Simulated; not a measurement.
Run report: CH₃NOSSi, molecular dynamics (part 1 of 3)

The run: molecular dynamics of CH₃NOSSi. Method and program: UKS BLYP-D4/STO-3G.

It belongs to a series of runs on one base structure; here: dynamics from the highest image of the converged band. Figures and captions count atoms from 1; the log counts them from 0 in places.

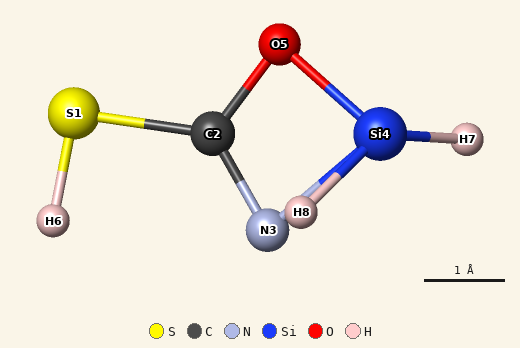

Figure 1. The structure as given in the input (ball-and-stick view, seen at a tilt; atoms are numbered from 1 in the order of the input). Bond lengths as drawn: C–N 1.41 Å, C–O 1.41 Å, C–S 1.80 Å, H–S 1.38 Å, H–Si 1.48 to 1.60 Å, N–Si 1.97 Å and O–Si 1.83 Å.

Input file:
```yaml
crystal:
  periodic: [false, false, false]
  atoms:
    - { symbol: S, position_ang: [-0.687035, 2.093998, 0.924678] }
    - { symbol: C, position_ang: [-0.008013, 0.558277, 0.279378] }
    - { symbol: "N", position_ang: [-0.332083, -0.113336, -0.917366] }
    - { symbol: Si, position_ang: [0.683504, -1.5744, -0.073462] }
    - { symbol: O, position_ang: [0.942811, -0.144896, 1.045171] }
    - { symbol: H, position_ang: [-1.560141, 2.205251, -0.135104] }
    - { symbol: H, position_ang: [1.937109, -1.714341, -0.85343] }
    - { symbol: H, position_ang: [-0.883952, -1.367754, -0.325563] }
magnetization:
  spin_polarized: true
basis:
  gaussian: { orbitals: STO-3G }
hamiltonian:
  xc: blyp
  dispersion: d4
md:
  timestep: 0.5
  n_steps: 200
  ensemble: nve
  temperature: 300.0
  initial_velocities: maxwell_boltzmann
  seed: 4610
```

Hardware: 1 thread of Arm Neoverse V1, 24 GiB of memory available, shared host.

Launch command:
```bash
dft run input.yaml --threads 1 --pin off --max-ram 2048MiB --backend cpu --events-out ev --progress --plain --runs-dir out
```

Output:
```
Engine: dft, aarch64-unknown-linux-gnu
Functional definition: BLYP
  parameter beta = 0.0042
  parameter a = 0.04918
  parameter b = 0.132
  parameter c = 0.2533
  parameter d = 0.349
  exchange = b88_x(beta = beta)
  correlation = lyp_c(a = a, b = b, c = c, d = d)
503 factors; integrals over basis functions are off by at most 7.2e-6 eV
mean field evaluation 1: about -23051.2785 eV, gradient 3.0e1 eV
mean field evaluation 2: about -22977.8879 eV, gradient 9.2e1 eV
mean field evaluation 4: about -23056.5426 eV, gradient 1.0e1 eV
mean field evaluation 8: about -23057.2450 eV, gradient 1.9e-1 eV
mean field evaluation 16: about -23057.1712 eV, gradient 1.3e-5 eV
mean field -23057.17119749 eV, -847.3354127958 hartree, gradient 1.4e-5 eV, S^2 0.000000; 0 other end points of the search recorded, 0 dependent functions left out
the calculation of the forces begins
reference -23057.17141784 eV, -847.3354208935 hartree; 27, 27 occupied and 9, 9 virtual orbitals, 503 factors
md step     0: t =     0.00 fs  T =   300.0 K  F+E_penalty+E_count = -23057.63975099 eV  E_kin = 0.232668 eV  conserved = -23057.40708300 eV  (29 SCF iters)
these checks for a lower state are left out or cut short: starts, cluster_reference, orbital_swaps, neighbouring_geometries, increment
503 factors; integrals over basis functions are off by at most 7.3e-6 eV
mean field -23057.17000993 eV, -847.3353691539 hartree, gradient 6.3e-6 eV, S^2 0.000000; 0 other end points of the search recorded, 0 dependent functions left out
the calculation of the forces begins
reference -23057.17023023 eV, -847.3353772495 hartree; 27, 27 occupied and 9, 9 virtual orbitals, 503 factors
md step     1: t =     0.50 fs  T =   298.8 K  F+E_penalty+E_count = -23057.63883370 eV  E_kin = 0.231755 eV  conserved = -23057.40707903 eV  (27 SCF iters, 3 dispersion substeps)
[... from here on the SCF iterations and repeated set-up lines of each step are left out, up to the last step ...]
md step     2: t =     1.00 fs  T =   295.8 K  F+E_penalty+E_count = -23057.63647112 eV  E_kin = 0.229408 eV  conserved = -23057.40706354 eV  (28 SCF iters, 3 dispersion substeps)
md step     3: t =     1.50 fs  T =   291.3 K  F+E_penalty+E_count = -23057.63291931 eV  E_kin = 0.225882 eV  conserved = -23057.40703714 eV  (26 SCF iters, 3 dispersion substeps)
md step     4: t =     2.00 fs  T =   285.7 K  F+E_penalty+E_count = -23057.62860739 eV  E_kin = 0.221606 eV  conserved = -23057.40700104 eV  (26 SCF iters, 3 dispersion substeps)
md step     5: t =     2.50 fs  T =   280.0 K  F+E_penalty+E_count = -23057.62411919 eV  E_kin = 0.217162 eV  conserved = -23057.40695738 eV  (26 SCF iters, 3 dispersion substeps)
md step     6: t =     3.00 fs  T =   275.0 K  F+E_penalty+E_count = -23057.62016690 eV  E_kin = 0.213261 eV  conserved = -23057.40690640 eV  (25 SCF iters, 3 dispersion substeps)
md step     7: t =     3.50 fs  T =   271.7 K  F+E_penalty+E_count = -23057.61757102 eV  E_kin = 0.210721 eV  conserved = -23057.40685002 eV  (32 SCF iters, 3 dispersion substeps)
md step     8: t =     4.00 fs  T =   271.4 K  F+E_penalty+E_count = -23057.61723799 eV  E_kin = 0.210448 eV  conserved = -23057.40678953 eV  (32 SCF iters, 3 dispersion substeps)
md step     9: t =     4.50 fs  T =   275.2 K  F+E_penalty+E_count = -23057.62014694 eV  E_kin = 0.213422 eV  conserved = -23057.40672445 eV  (32 SCF iters, 3 dispersion substeps)
md step    10: t =     5.00 fs  T =   284.6 K  F+E_penalty+E_count = -23057.62734920 eV  E_kin = 0.220694 eV  conserved = -23057.40665484 eV  (32 SCF iters, 3 dispersion substeps)
md step    11: t =     5.50 fs  T =   300.9 K  F+E_penalty+E_count = -23057.63997398 eV  E_kin = 0.233394 eV  conserved = -23057.40657989 eV  (32 SCF iters, 3 dispersion substeps)
md step    12: t =     6.00 fs  T =   325.9 K  F+E_penalty+E_count = -23057.65924406 eV  E_kin = 0.252745 eV  conserved = -23057.40649890 eV  (32 SCF iters, 3 dispersion substeps)
md step    13: t =     6.50 fs  T =   361.1 K  F+E_penalty+E_count = -23057.68649327 eV  E_kin = 0.280082 eV  conserved = -23057.40641136 eV  (32 SCF iters, 3 dispersion substeps)
md step    14: t =     7.00 fs  T =   408.6 K  F+E_penalty+E_count = -23057.72318037 eV  E_kin = 0.316862 eV  conserved = -23057.40631816 eV  (32 SCF iters, 3 dispersion substeps)
md step    15: t =     7.50 fs  T =   470.2 K  F+E_penalty+E_count = -23057.77088724 eV  E_kin = 0.364666 eV  conserved = -23057.40622142 eV  (32 SCF iters, 3 dispersion substeps)
md step    16: t =     8.00 fs  T =   548.2 K  F+E_penalty+E_count = -23057.83129288 eV  E_kin = 0.425166 eV  conserved = -23057.40612682 eV  (32 SCF iters, 3 dispersion substeps)
md step    17: t =     8.50 fs  T =   644.8 K  F+E_penalty+E_count = -23057.90610437 eV  E_kin = 0.500060 eV  conserved = -23057.40604392 eV  (32 SCF iters, 3 dispersion substeps)
md step    18: t =     9.00 fs  T =   762.0 K  F+E_penalty+E_count = -23057.99693040 eV  E_kin = 0.590942 eV  conserved = -23057.40598826 eV  (32 SCF iters, 3 dispersion substeps)
md step    19: t =     9.50 fs  T =   901.4 K  F+E_penalty+E_count = -23058.10507041 eV  E_kin = 0.699087 eV  conserved = -23057.40598316 eV  (30 SCF iters, 3 dispersion substeps)
md step    20: t =    10.00 fs  T =  1063.9 K  F+E_penalty+E_count = -23058.23119916 eV  E_kin = 0.825142 eV  conserved = -23057.40605738 eV  (32 SCF iters, 3 dispersion substeps)
md step    21: t =    10.50 fs  T =  1249.1 K  F+E_penalty+E_count = -23058.37496375 eV  E_kin = 0.968721 eV  conserved = -23057.40624247 eV  (31 SCF iters, 3 dispersion substeps)
md step    22: t =    11.00 fs  T =  1454.4 K  F+E_penalty+E_count = -23058.53454522 eV  E_kin = 1.127982 eV  conserved = -23057.40656367 eV  (30 SCF iters, 3 dispersion substeps)
md step    23: t =    11.50 fs  T =  1675.3 K  F+E_penalty+E_count = -23058.70630582 eV  E_kin = 1.299281 eV  conserved = -23057.40702503 eV  (30 SCF iters, 3 dispersion substeps)
md step    24: t =    12.00 fs  T =  1904.6 K  F+E_penalty+E_count = -23058.88470960 eV  E_kin = 1.477110 eV  conserved = -23057.40759988 eV  (30 SCF iters, 3 dispersion substeps)
md step    25: t =    12.50 fs  T =  2133.2 K  F+E_penalty+E_count = -23059.06265128 eV  E_kin = 1.654416 eV  conserved = -23057.40823518 eV  (30 SCF iters, 3 dispersion substeps)
md step    26: t =    13.00 fs  T =  2350.9 K  F+E_penalty+E_count = -23059.23215493 eV  E_kin = 1.823288 eV  conserved = -23057.40886661 eV  (30 SCF iters, 3 dispersion substeps)
md step    27: t =    13.50 fs  T =  2547.6 K  F+E_penalty+E_count = -23059.38528008 eV  E_kin = 1.975851 eV  conserved = -23057.40942861 eV  (31 SCF iters, 3 dispersion substeps)
md step    28: t =    14.00 fs  T =  2714.4 K  F+E_penalty+E_count = -23059.51505276 eV  E_kin = 2.105179 eV  conserved = -23057.40987352 eV  (30 SCF iters, 3 dispersion substeps)
md step    29: t =    14.50 fs  T =  2844.4 K  F+E_penalty+E_count = -23059.61618767 eV  E_kin = 2.206014 eV  conserved = -23057.41017356 eV  (30 SCF iters, 3 dispersion substeps)
md step    30: t =    15.00 fs  T =  2933.6 K  F+E_penalty+E_count = -23059.68552462 eV  E_kin = 2.275206 eV  conserved = -23057.41031812 eV  (30 SCF iters, 3 dispersion substeps)
md step    31: t =    15.50 fs  T =  2980.9 K  F+E_penalty+E_count = -23059.72217639 eV  E_kin = 2.311859 eV  conserved = -23057.41031689 eV  (30 SCF iters, 3 dispersion substeps)
md step    32: t =    16.00 fs  T =  2987.8 K  F+E_penalty+E_count = -23059.72737765 eV  E_kin = 2.317183 eV  conserved = -23057.41019461 eV  (29 SCF iters, 3 dispersion substeps)
md step    33: t =    16.50 fs  T =  2958.0 K  F+E_penalty+E_count = -23059.70408812 eV  E_kin = 2.294102 eV  conserved = -23057.40998658 eV  (29 SCF iters, 3 dispersion substeps)
md step    34: t =    17.00 fs  T =  2896.9 K  F+E_penalty+E_count = -23059.65642523 eV  E_kin = 2.246698 eV  conserved = -23057.40972752 eV  (29 SCF iters, 3 dispersion substeps)
md step    35: t =    17.50 fs  T =  2810.4 K  F+E_penalty+E_count = -23059.58907510 eV  E_kin = 2.179613 eV  conserved = -23057.40946180 eV  (29 SCF iters, 3 dispersion substeps)
md step    36: t =    18.00 fs  T =  2704.5 K  F+E_penalty+E_count = -23059.50672540 eV  E_kin = 2.097515 eV  conserved = -23057.40921024 eV  (29 SCF iters, 3 dispersion substeps)
md step    37: t =    18.50 fs  T =  2584.9 K  F+E_penalty+E_count = -23059.41369538 eV  E_kin = 2.004711 eV  conserved = -23057.40898424 eV  (30 SCF iters, 3 dispersion substeps)
md step    38: t =    19.00 fs  T =  2456.3 K  F+E_penalty+E_count = -23059.31375814 eV  E_kin = 1.904976 eV  conserved = -23057.40878218 eV  (30 SCF iters, 3 dispersion substeps)
md step    39: t =    19.50 fs  T =  2322.9 K  F+E_penalty+E_count = -23059.21017078 eV  E_kin = 1.801577 eV  conserved = -23057.40859395 eV  (29 SCF iters, 3 dispersion substeps)
md step    40: t =    20.00 fs  T =  2188.7 K  F+E_penalty+E_count = -23059.10584835 eV  E_kin = 1.697445 eV  conserved = -23057.40840346 eV  (30 SCF iters, 3 dispersion substeps)
md step    41: t =    20.50 fs  T =  2057.1 K  F+E_penalty+E_count = -23059.00361202 eV  E_kin = 1.595414 eV  conserved = -23057.40819802 eV  (30 SCF iters, 3 dispersion substeps)
md step    42: t =    21.00 fs  T =  1932.1 K  F+E_penalty+E_count = -23058.90640421 eV  E_kin = 1.498433 eV  conserved = -23057.40797079 eV  (31 SCF iters, 3 dispersion substeps)
md step    43: t =    21.50 fs  T =  1817.6 K  F+E_penalty+E_count = -23058.81740037 eV  E_kin = 1.409674 eV  conserved = -23057.40772636 eV  (31 SCF iters, 3 dispersion substeps)
md step    44: t =    22.00 fs  T =  1718.1 K  F+E_penalty+E_count = -23058.73995026 eV  E_kin = 1.332469 eV  conserved = -23057.40748151 eV  (31 SCF iters, 3 dispersion substeps)
md step    45: t =    22.50 fs  T =  1637.6 K  F+E_penalty+E_count = -23058.67733090 eV  E_kin = 1.270065 eV  conserved = -23057.40726563 eV  (31 SCF iters, 3 dispersion substeps)
md step    46: t =    23.00 fs  T =  1579.8 K  F+E_penalty+E_count = -23058.63232160 eV  E_kin = 1.225206 eV  conserved = -23057.40711593 eV  (31 SCF iters, 3 dispersion substeps)
md step    47: t =    23.50 fs  T =  1546.7 K  F+E_penalty+E_count = -23058.60665511 eV  E_kin = 1.199583 eV  conserved = -23057.40707193 eV  (31 SCF iters, 3 dispersion substeps)
md step    48: t =    24.00 fs  T =  1538.6 K  F+E_penalty+E_count = -23058.60044213 eV  E_kin = 1.193276 eV  conserved = -23057.40716592 eV  (31 SCF iters, 3 dispersion substeps)
md step    49: t =    24.50 fs  T =  1552.8 K  F+E_penalty+E_count = -23058.61171696 eV  E_kin = 1.204307 eV  conserved = -23057.40740984 eV  (31 SCF iters, 3 dispersion substeps)
md step    50: t =    25.00 fs  T =  1584.0 K  F+E_penalty+E_count = -23058.63629403 eV  E_kin = 1.228510 eV  conserved = -23057.40778363 eV  (32 SCF iters, 3 dispersion substeps)
md step    51: t =    25.50 fs  T =  1624.5 K  F+E_penalty+E_count = -23058.66811887 eV  E_kin = 1.259893 eV  conserved = -23057.40822555 eV  (32 SCF iters, 3 dispersion substeps)
md step    52: t =    26.00 fs  T =  1665.3 K  F+E_penalty+E_count = -23058.70021659 eV  E_kin = 1.291577 eV  conserved = -23057.40863929 eV  (32 SCF iters, 3 dispersion substeps)
md step    53: t =    26.50 fs  T =  1698.4 K  F+E_penalty+E_count = -23058.72612372 eV  E_kin = 1.317202 eV  conserved = -23057.40892212 eV  (32 SCF iters, 3 dispersion substeps)
md step    54: t =    27.00 fs  T =  1718.0 K  F+E_penalty+E_count = -23058.74139489 eV  E_kin = 1.332391 eV  conserved = -23057.40900379 eV  (32 SCF iters, 3 dispersion substeps)
md step    55: t =    27.50 fs  T =  1722.2 K  F+E_penalty+E_count = -23058.74457839 eV  E_kin = 1.335688 eV  conserved = -23057.40889062 eV  (32 SCF iters, 3 dispersion substeps)
md step    56: t =    28.00 fs  T =  1712.9 K  F+E_penalty+E_count = -23058.73709444 eV  E_kin = 1.328427 eV  conserved = -23057.40866767 eV  (32 SCF iters, 3 dispersion substeps)
md step    57: t =    28.50 fs  T =  1693.6 K  F+E_penalty+E_count = -23058.72196253 eV  E_kin = 1.313502 eV  conserved = -23057.40846088 eV  (32 SCF iters, 3 dispersion substeps)
md step    58: t =    29.00 fs  T =  1668.0 K  F+E_penalty+E_count = -23058.70197743 eV  E_kin = 1.293615 eV  conserved = -23057.40836255 eV  (30 SCF iters, 3 dispersion substeps)
md step    59: t =    29.50 fs  T =  1637.5 K  F+E_penalty+E_count = -23058.67834984 eV  E_kin = 1.269964 eV  conserved = -23057.40838571 eV  (32 SCF iters, 3 dispersion substeps)
md step    60: t =    30.00 fs  T =  1601.5 K  F+E_penalty+E_count = -23058.65050122 eV  E_kin = 1.242035 eV  conserved = -23057.40846667 eV  (33 SCF iters, 3 dispersion substeps)
md step    61: t =    30.50 fs  T =  1558.2 K  F+E_penalty+E_count = -23058.61696578 eV  E_kin = 1.208444 eV  conserved = -23057.40852189 eV  (34 SCF iters, 3 dispersion substeps)
md step    62: t =    31.00 fs  T =  1506.3 K  F+E_penalty+E_count = -23058.57667403 eV  E_kin = 1.168197 eV  conserved = -23057.40847731 eV  (33 SCF iters, 3 dispersion substeps)
md step    63: t =    31.50 fs  T =  1446.2 K  F+E_penalty+E_count = -23058.52994391 eV  E_kin = 1.121619 eV  conserved = -23057.40832494 eV  (34 SCF iters, 3 dispersion substeps)
md step    64: t =    32.00 fs  T =  1380.4 K  F+E_penalty+E_count = -23058.47870046 eV  E_kin = 1.070608 eV  conserved = -23057.40809251 eV  (34 SCF iters, 3 dispersion substeps)
md step    65: t =    32.50 fs  T =  1312.9 K  F+E_penalty+E_count = -23058.42609912 eV  E_kin = 1.018270 eV  conserved = -23057.40782884 eV  (34 SCF iters, 3 dispersion substeps)
md step    66: t =    33.00 fs  T =  1248.4 K  F+E_penalty+E_count = -23058.37582683 eV  E_kin = 0.968246 eV  conserved = -23057.40758054 eV  (34 SCF iters, 3 dispersion substeps)
md step    67: t =    33.50 fs  T =  1191.4 K  F+E_penalty+E_count = -23058.33140064 eV  E_kin = 0.924020 eV  conserved = -23057.40738058 eV  (33 SCF iters, 3 dispersion substeps)
md step    68: t =    34.00 fs  T =  1145.5 K  F+E_penalty+E_count = -23058.29564470 eV  E_kin = 0.888397 eV  conserved = -23057.40724790 eV  (32 SCF iters, 3 dispersion substeps)
md step    69: t =    34.50 fs  T =  1113.0 K  F+E_penalty+E_count = -23058.27039981 eV  E_kin = 0.863214 eV  conserved = -23057.40718607 eV  (33 SCF iters, 3 dispersion substeps)
md step    70: t =    35.00 fs  T =  1095.0 K  F+E_penalty+E_count = -23058.25646184 eV  E_kin = 0.849275 eV  conserved = -23057.40718693 eV  (33 SCF iters, 3 dispersion substeps)
md step    71: t =    35.50 fs  T =  1091.4 K  F+E_penalty+E_count = -23058.25370334 eV  E_kin = 0.846469 eV  conserved = -23057.40723427 eV  (33 SCF iters, 3 dispersion substeps)
md step    72: t =    36.00 fs  T =  1101.2 K  F+E_penalty+E_count = -23058.26132773 eV  E_kin = 0.854019 eV  conserved = -23057.40730848 eV  (32 SCF iters, 3 dispersion substeps)
md step    73: t =    36.50 fs  T =  1122.8 K  F+E_penalty+E_count = -23058.27819393 eV  E_kin = 0.870807 eV  conserved = -23057.40738708 eV  (33 SCF iters, 3 dispersion substeps)
md step    74: t =    37.00 fs  T =  1154.9 K  F+E_penalty+E_count = -23058.30315487 eV  E_kin = 0.895703 eV  conserved = -23057.40745150 eV  (33 SCF iters, 3 dispersion substeps)
md step    75: t =    37.50 fs  T =  1196.3 K  F+E_penalty+E_count = -23058.33532499 eV  E_kin = 0.927831 eV  conserved = -23057.40749375 eV  (33 SCF iters, 3 dispersion substeps)
md step    76: t =    38.00 fs  T =  1246.4 K  F+E_penalty+E_count = -23058.37419352 eV  E_kin = 0.966676 eV  conserved = -23057.40751734 eV  (32 SCF iters, 3 dispersion substeps)
md step    77: t =    38.50 fs  T =  1304.9 K  F+E_penalty+E_count = -23058.41954752 eV  E_kin = 1.012011 eV  conserved = -23057.40753648 eV  (30 SCF iters, 3 dispersion substeps)
md step    78: t =    39.00 fs  T =  1371.5 K  F+E_penalty+E_count = -23058.47123832 eV  E_kin = 1.063673 eV  conserved = -23057.40756487 eV  (31 SCF iters, 3 dispersion substeps)
md step    79: t =    39.50 fs  T =  1445.9 K  F+E_penalty+E_count = -23058.52894906 eV  E_kin = 1.121346 eV  conserved = -23057.40760314 eV  (32 SCF iters, 3 dispersion substeps)
md step    80: t =    40.00 fs  T =  1527.3 K  F+E_penalty+E_count = -23058.59216925 eV  E_kin = 1.184543 eV  conserved = -23057.40762617 eV  (32 SCF iters, 3 dispersion substeps)
md step    81: t =    40.50 fs  T =  1615.5 K  F+E_penalty+E_count = -23058.66052276 eV  E_kin = 1.252926 eV  conserved = -23057.40759680 eV  (31 SCF iters, 3 dispersion substeps)
md step    82: t =    41.00 fs  T =  1710.8 K  F+E_penalty+E_count = -23058.73430440 eV  E_kin = 1.326811 eV  conserved = -23057.40749386 eV  (30 SCF iters, 3 dispersion substeps)
md step    83: t =    41.50 fs  T =  1814.8 K  F+E_penalty+E_count = -23058.81479674 eV  E_kin = 1.407450 eV  conserved = -23057.40734626 eV  (30 SCF iters, 3 dispersion substeps)
md step    84: t =    42.00 fs  T =  1929.7 K  F+E_penalty+E_count = -23058.90386441 eV  E_kin = 1.496616 eV  conserved = -23057.40724872 eV  (29 SCF iters, 3 dispersion substeps)
md step    85: t =    42.50 fs  T =  2057.0 K  F+E_penalty+E_count = -23059.00267892 eV  E_kin = 1.595360 eV  conserved = -23057.40731900 eV  (29 SCF iters, 3 dispersion substeps)
md step    86: t =    43.00 fs  T =  2195.2 K  F+E_penalty+E_count = -23059.11013559 eV  E_kin = 1.702509 eV  conserved = -23057.40762650 eV  (29 SCF iters, 3 dispersion substeps)
```

Cost: the BLYP-D4/STO-3G dynamics run behind this (8 atoms in its input) needed 9.6 min of wall time on one thread of Arm Neoverse V1. The machine was shared, and the program was a development build.
